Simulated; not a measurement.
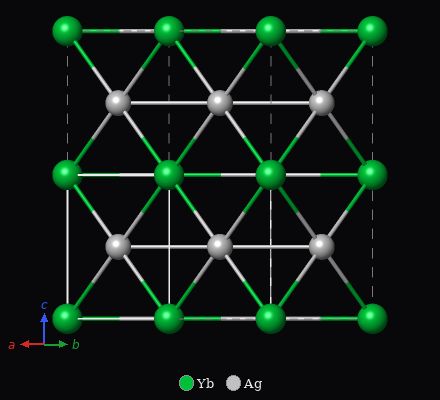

The structure, seen along [110]; the drawing may span several cells.

Given this structure, the input geometry of an electronic-structure calculation (not necessarily at equilibrium); the starting structure was generated, so it need not be a known form of this composition, written in its standard cell:

Space group Pm-3m (No. 221). a = 4.350 Å, b = 4.350 Å, c = 4.350 Å, α = 90.00°, β = 90.00°, γ = 90.00°
```json
{"atom": "Yb", "site": "1a", "symmetry": "m-3m", "x": "0.0000", "y": "0.0000", "z": "0.0000"}
{"atom": "Ag", "site": "3c", "symmetry": "4/mm.m", "x": "0.0000", "y": "0.5000", "z": "0.5000"}
```

Predict the [110] zone-axis pattern (100 kV, kinematic, B = 0.5 Å²).

The spots form a rectangular net whose two shortest vectors correspond to d = 4.35 Å and 3.08 Å, 90.0° apart. They are 0 0 1 (weak) and 1 -1 0 (weak). The pattern has symmetry 2mm. Reflections such as 1 -1 -2, 1 -1 2, 0 0 3 are allowed by the space group alone, but for these atoms absent or too weak to see.

Strongest reflections with d > 0.94 Å, one of each family (|F|² from tabulated Gaussian fits of the electron scattering factors, times a small damping for the curvature of the Ewald sphere):

| hkl | d (Å) | I (strongest = 100) |
| --- | --- | --- |
| 1 -1 1 | 2.512 | 100 |
| 0 0 2 | 2.175 | 81 |
| 2 -2 0 | 1.538 | 43 |
| 1 -1 3 | 1.312 | 30 |
| 2 -2 2 | 1.256 | 27 |
| 0 0 4 | 1.088 | 18 |

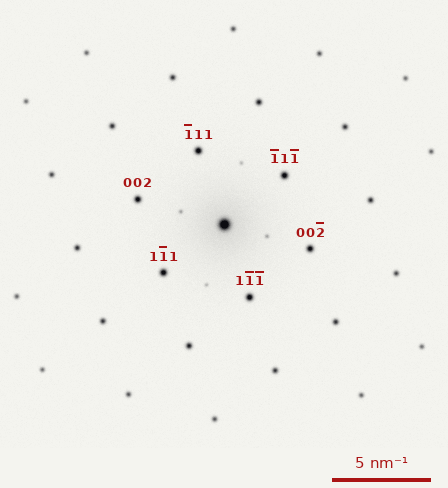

Calculated pattern, seen from the source side with [110] pointing towards the source.

The PBEsol single point behind this (4 atoms in its input) took 4.4 s on 4 threads (processor not recorded). The program was a development build.
